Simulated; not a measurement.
## Single-point calculation, with input and output: Pt4CS8O (part 1 of 2)

- system: Pt4CS8O (slab, 14 atoms in the cell)
- method: DFT PBE+D3(BJ), scalar-relativistic, plane waves, PAW, PAW set soft_1, no spin polarisation

Figures and captions count atoms from 1; the log counts them from 0 in places.

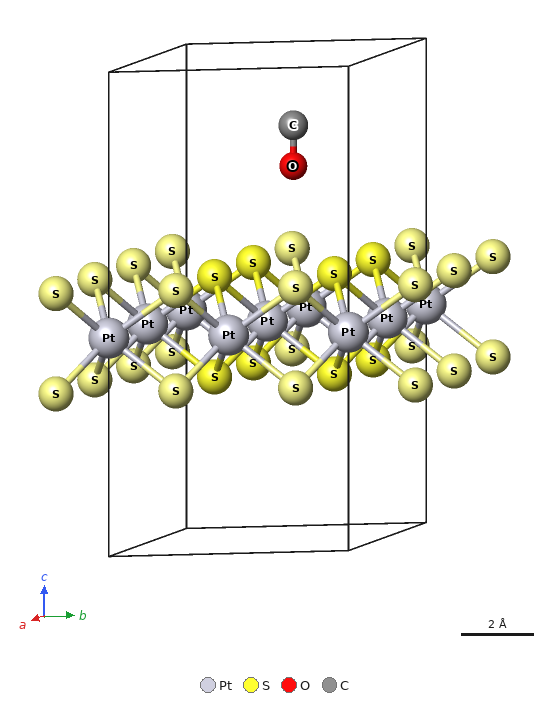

Figure 1. The structure as given in the input (ball-and-stick view of the cell of the calculation, with the vacuum cut short, seen slightly off an axis; neighbours outside the cell are drawn fainter). An atom can appear more than once, as a periodic image. Near neighbours in the periodic cell (some may lie outside the picture): Pt has 6 S at 2.43 Å; S has 3 Pt at 2.43 Å; O has 1 C at 1.15 Å; C has 1 O at 1.15 Å.

Input file
```yaml
crystal:
  lattice:
    - [6.8569262214, -1.0e-10, 0.0]
    - [-3.4284631106, 5.9382722996, 0.0]
    - [0.0, 0.0, 21.5845040338]
  atoms:
    - { symbol: Pt, position: [0.0, 0.0, 0.2509787581] }
    - { symbol: Pt, position: [0.0, 0.5, 0.2509787581] }
    - { symbol: Pt, position: [0.5, 0.0, 0.2509787581] }
    - { symbol: Pt, position: [0.5, 0.5, 0.2509787581] }
    - { symbol: S, position: [0.1666666667, 0.3333333333, 0.3166393827] }
    - { symbol: S, position: [0.1666666667, 0.8333333333, 0.3166393827] }
    - { symbol: S, position: [0.6666666667, 0.3333333333, 0.3166393827] }
    - { symbol: S, position: [0.6666666667, 0.8333333333, 0.3166393827] }
    - { symbol: S, position: [0.1666666667, 0.3333333333, 0.1853181335] }
    - { symbol: S, position: [0.1666666667, 0.8333333333, 0.1853181335] }
    - { symbol: S, position: [0.6666666667, 0.3333333333, 0.1853181335] }
    - { symbol: S, position: [0.6666666667, 0.8333333333, 0.1853181335] }
    - { symbol: O, position: [0.1666666667, 0.5, 0.4417291228] }
    - { symbol: C, position: [0.1666666667, 0.5, 0.4950080862] }
basis:
  ecutwfc: 420
kpoints:
  mp_grid: { grid: [6, 6, 1] }
hamiltonian:
  xc: pbe
  pseudopotentials: { kind: paw, paw: { folder: soft_1 } }
  dispersion: d3bj
scf:
  occupations: { method: gaussian, width: 0.1 }
output:
  forces: true
  eigenvalues: true
  write_density: true
  write_potential: true
  elf: true
  volumetric_format: npy
efield:
  axis: 3
  dipole_correction: true
  ramp_width: 0.04
```

Launched with:
```bash
dft run input.yaml --threads 1 --pin off --max-ram 3072MiB --backend cpu --events-out ev --progress --plain --runs-dir out
```

What the program printed
```
Engine: dft, x86_64-unknown-linux-gnu
Pseudopotentials: kind: paw
Pseudopotential: Pt, paw, valence charge 18, recommended cutoff 420 eV (normal), [file]
Pseudopotential: S, paw, valence charge 6, recommended cutoff 420 eV (normal), [file]
Pseudopotential: O, paw, valence charge 6, recommended cutoff 420 eV (normal), [file]
Pseudopotential: C, paw, valence charge 4, recommended cutoff 420 eV (normal), [file]
Functional definition: PBE
  parameter kappa = 0.804
  parameter beta = 0.06672455060314922
  exchange = pbe_x(kappa = kappa, mu = beta*pi^2/3)
  correlation = pbe_c(beta = beta)
Crystal: 14 atoms, lattice volume = 878.884 Å³
Basis set: ecut = 420 eV, 17221 PW (Γ), exchange–correlation on 96×96×300 points (8 copies of the dense FFT grid, shifted against one another)
Bands: 79, of which v1, the nominal top of the filled ones, is band 65 counted from 1 (64 counted from 0)
Symmetry: 1 space group operations
Space group: P1 (ITA 1), of the structure as read, at distance tolerance 9.6e-5 Å
k-points: 20 of 36 (time reversal used)
Non-local potential: Pt, projectors of the file, l = 0: 3, l = 1: 2, l = 2: 2, l = 3: 1
Non-local potential: S, projectors of the file, l = 0: 2, l = 1: 2, l = 2: 1
Non-local potential: O, projectors of the file, l = 0: 2, l = 1: 2, l = 2: 1
Non-local potential: C, projectors of the file, l = 0: 2, l = 1: 2, l = 2: 1
PAW form: soft (Blöchl's): semilocal exchange-correlation on the pseudo side does not see the compensation charge
PAW one-centre angular grid: Pt, 590 points (default); XC on 64 Gauss nodes
PAW one-centre angular grid: S, 110 points (default); XC on 64 Gauss nodes
PAW one-centre angular grid: O, 110 points (default); XC on 64 Gauss nodes
PAW one-centre angular grid: C, 110 points (default); XC on 64 Gauss nodes
Initial wavefunctions: pseudopotential atomic-orbital guess
Functional: x = pbe(κ = 0.804, μ = 0.2195149727645171), c = pbe(β = 0.06672455060314922)
SCF iter   1: F=—  HF=-58137.487643 eV  |F-HF|=—  |Δ(HF+E_count)|=         —  Δρ=5.04e-2  dr2=2.76e1  ethr=3.10e-3  p=-0.000 e·Å  D=-4.55e-7 V/Å  ΔV_dip=0.00 eV  dr2_dipole=2.35e-3  V_vac-E_F(+/−)=4.70/4.70 eV  ⟨swp⟩=9.0  Hψ=7713  notcnv=0
efield: sawtooth ramp at fractional position 0.8202 (placed from the atoms, in the widest stretch of the axis that holds none; the zero of the levels goes with the place), width 0.0400; the density the first Hamiltonian is built on has a dipole p = -0.000 e·Å; the dipole correction subtracts the counter field D = -4.55e-7 V/Å, which shifts the + side's vacuum level by +0.00 eV against the − side's; the planar-averaged density in the ramp window peaks in size at 4.4e-6 e/Å³
preconditioner: auto → LDOS  [metal: Δε(μ)=0.033 eV  Ē_g=7.869 eV  σ=0.100 eV  W_gap=0.18  n_scr=108 (ndim 8)  ℏωp=12.3 eV  f_vac=0.658  D(μ)=9.43/eV (n_scr^D=50)  β→1.0]
SCF iter   2: F=—  HF=-58135.184738 eV  |F-HF|=—  |Δ(HF+E_count)|=    2.30e0  Δρ=3.73e-2  dr2=1.17e1  ethr=3.10e-3  p=0.177 e·Å  D=3.65e-2 V/Å  ΔV_dip=-0.79 eV  dr2_dipole=1.15e-1  V_vac-E_F(+/−)=4.16/4.95 eV  ⟨swp⟩=3.0  Hψ=4644  notcnv=0  defer=120
SCF iter   3: F=—  HF=-58134.332889 eV  |F-HF|=—  |Δ(HF+E_count)|=   8.52e-1  Δρ=2.82e-2  dr2=7.19e0  ethr=3.10e-3  p=-0.262 e·Å  D=-5.40e-2 V/Å  ΔV_dip=1.17 eV  dr2_dipole=7.76e-2  V_vac-E_F(+/−)=6.24/5.08 eV  ⟨swp⟩=3.0  Hψ=3783  notcnv=0  defer=120
SCF iter   4: F=—  HF=-58132.857860 eV  |F-HF|=—  |Δ(HF+E_count)|=    1.48e0  Δρ=1.03e-2  dr2=1.02e0  ethr=3.10e-3  p=-0.114 e·Å  D=-2.35e-2 V/Å  ΔV_dip=0.51 eV  dr2_dipole=1.29e-2  V_vac-E_F(+/−)=5.65/5.14 eV  ⟨swp⟩=2.5  Hψ=2774  notcnv=0  defer=100
SCF iter   5: F=—  HF=-58132.640230 eV  |F-HF|=—  |Δ(HF+E_count)|=   2.18e-1  Δρ=2.48e-3  dr2=6.19e-2  ethr=7.86e-4  p=-0.032 e·Å  D=-6.52e-3 V/Å  ΔV_dip=0.14 eV  dr2_dipole=7.09e-4  V_vac-E_F(+/−)=5.29/5.15 eV  ⟨swp⟩=2.1  Hψ=2808  notcnv=0  defer=96
SCF iter   6: F=—  HF=-58132.629194 eV  |F-HF|=—  |Δ(HF+E_count)|=   1.10e-2  Δρ=1.89e-4  dr2=2.83e-4  ethr=4.76e-5  p=-0.006 e·Å  D=-1.31e-3 V/Å  ΔV_dip=0.03 eV  dr2_dipole=4.47e-8  V_vac-E_F(+/−)=5.20/5.17 eV  ⟨swp⟩=2.0  Hψ=2523  notcnv=0  defer=96
SCF iter   7: F=—  HF=-58132.629506 eV  |F-HF|=—  |Δ(HF+E_count)|=   3.12e-4  Δρ=6.32e-5  dr2=3.10e-5  ethr=2.17e-7  p=-0.006 e·Å  D=-1.32e-3 V/Å  ΔV_dip=0.03 eV  dr2_dipole=2.81e-7  V_vac-E_F(+/−)=5.21/5.18 eV  ⟨swp⟩=2.5  Hψ=2571  notcnv=0  defer=96
SCF iter   8: F=—  HF=-58132.629176 eV  |F-HF|=—  |Δ(HF+E_count)|=   3.29e-4  Δρ=1.57e-5  dr2=4.51e-6  ethr=2.38e-8  p=-0.006 e·Å  D=-1.19e-3 V/Å  ΔV_dip=0.03 eV  dr2_dipole=1.03e-9  V_vac-E_F(+/−)=5.21/5.18 eV  ⟨swp⟩=2.0  Hψ=2494  notcnv=0  defer=96
SCF iter   9: F=—  HF=-58132.629179 eV  |F-HF|=—  |Δ(HF+E_count)|=   2.36e-6  Δρ=5.86e-6  dr2=3.82e-7  ethr=3.47e-9  p=-0.006 e·Å  D=-1.17e-3 V/Å  ΔV_dip=0.03 eV  dr2_dipole=9.50e-10  V_vac-E_F(+/−)=5.21/5.18 eV  ⟨swp⟩=2.2  Hψ=2340  notcnv=0  defer=96
SCF iter  10: F=-58132.629179 eV  HF=-58132.629179 eV  |F-HF|=4.78e-8  |Δ(HF+E_count)|=   4.18e-7  Δρ=2.10e-6  dr2=4.63e-8  ethr=7.69e-11  p=-0.006 e·Å  D=-1.17e-3 V/Å  ΔV_dip=0.03 eV  dr2_dipole=1.31e-10  V_vac-E_F(+/−)=5.21/5.18 eV  ⟨swp⟩=24.1  Hψ=14497  notcnv=0
SCF 1 converged in 10 iterations: F = -58132.629179 eV  dr2 = 4.63e-8
  greatest PAW one-centre occupation: 1.000 electrons in one spin orbital (limit 2), on the Pt atom at site 0 (counted from 0), in its partial waves of l = 0
```

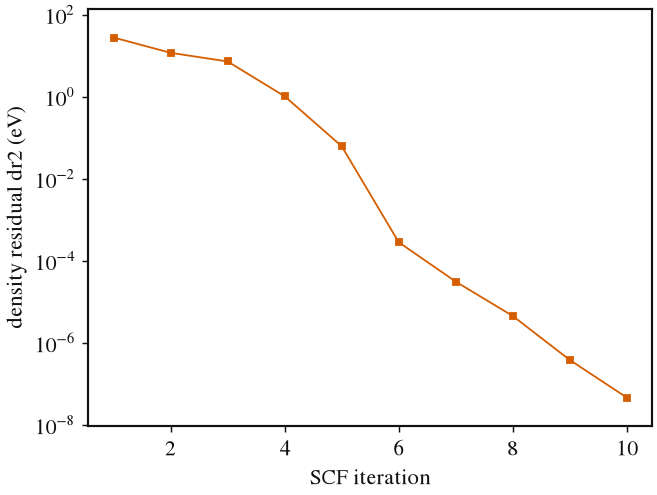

Figure 2. Convergence of the self-consistent field: density residual dr2 against the SCF iteration. The residual falls at every step.

```
WARN: The output density's exchange-correlation potential varies sharply where the density is thin. Do not read a vacuum level from v_tot or v_xc, or from such a field of the output density. On a cell that repeats whose density bears no net charge and no dipole along the vacuum's axis use v_es (v_loc + v_h of the components); under efield.dipole_correction with no amplitude use v_es + v_field, which holds any external_charges[].barrier, or the levels of the report's work_function block, which leave it out; under a non-zero efield.amplitude the vacuum is tilted and has no level; on a cell that repeats and bears such a dipole with no correction it is tilted too, and efield.dipole_correction with no amplitude gives each side of its ramp a level where efield: is served; in a cell that repeats whose density bears a net charge (total_charge, or a fill off its count) it is curved and has none; of a slab under crystal.periodic whose density bears no net charge use v_es, which has a level on each side, short of where the two are joined; of another it falls or rises all the way out and has none; of a slab beside external_charges read slab_vacuum_level instead, which it has where they leave it neutral. The grid or the basis barely resolves most such structure, and the values can differ between equally converged runs; as a rule a tighter scf.convergence.dr2_threshold does not remove it. Where the density itself ripples (under the LDA too) a higher basis.ecutwfc lessens it. The files hold the spikes' plane waves up to the density's cutoff. Files: v_tot_of_output_density and the like, and their columns of v_z.tsv (output.write_potential); v_xc_of_output_density and the like, and their columns of v_comp_z.tsv (output.write_potential_components). Measured: with its Gaussian average of σ = 0.25 Å subtracted twice, the exchange-correlation potential is over 0.1 eV at 1625 of the grid points where the equally averaged density (valence and model cores) is under 1e-3 e/Å³, and 0.445 eV at the most among them, at an averaged density of 9.4e-4 e/Å³. The input density's (outcome.potential() and, of a run that writes arrays, v_tot and v_xc) is over 0.1 eV, so measured, at 1644 points of its own thin density, 0.444 eV at the most. See output.write_potential in the manual, Limitations
SCF converged after 10 iterations
Free energy (F): -58132.629179 eV
Harris-Foulkes:  -58132.629179 eV  (|F-HF|=4.78e-8)
Internal energy: -58132.599667 eV  (E = F + TS)
E sigma→0 (E₀):  -58132.614423 eV
Entropy (-TS):   -0.029512 eV (-2.108 meV/atom)
Fermi energy:    -0.814547 eV
Dipole field:    D = -0.001163 V/Å  (p = -0.005651 e·Å, saw-weighted, corrected)
Work function:   Φ+ = 5.2062 eV   Φ− = 5.1811 eV
Levels:          The Fermi level and band energies are counted from a zero that moves with the ramp; work functions are not
--- Per-component energies (eV) ---
  E_band       = -2784.179042
  E_kinetic    = 3459.890599
  E_local      = -91970.791672  (includes V_loc(G=0)·N_el)
  E_nonlocal   = 1171.741095
  E_hartree    = 43914.628378
  E_xc         = -1744.503757
  E_vxc        = -1876.770564  (∫ρ·V_xc dr)
  E_paw        = -43065.052350  (= ΣΔE_a)
  E_vpaw       = -1397.306322  (= ΣTr[D̂ρ^β])
  E_aug_tail   = 0.005288  (compensation charges beyond the density's cutoff)
  E_efield     = 0.000003  (sawtooth field / dipole correction)
  E_vefield    = -0.237883  (∫n·V_field dr)
  E_ewald      = 30105.030586
  E_disp       = -3.547838  (pairwise vdW)
  E_smearing   = -0.029512  (= −TS)
  E_closure    = -0.000000  (closes the sum)
  Σ components = -58132.629179   (vs F -58132.629179, Δ=0.00e0)
```

The PBE+D3(BJ) single point behind this (14 atoms in its input) took 2.1 min on one thread of Intel Xeon Platinum 8488C (Sapphire Rapids), with a peak memory of 1.5 GiB. The host was shared with other jobs. The program was a development build.
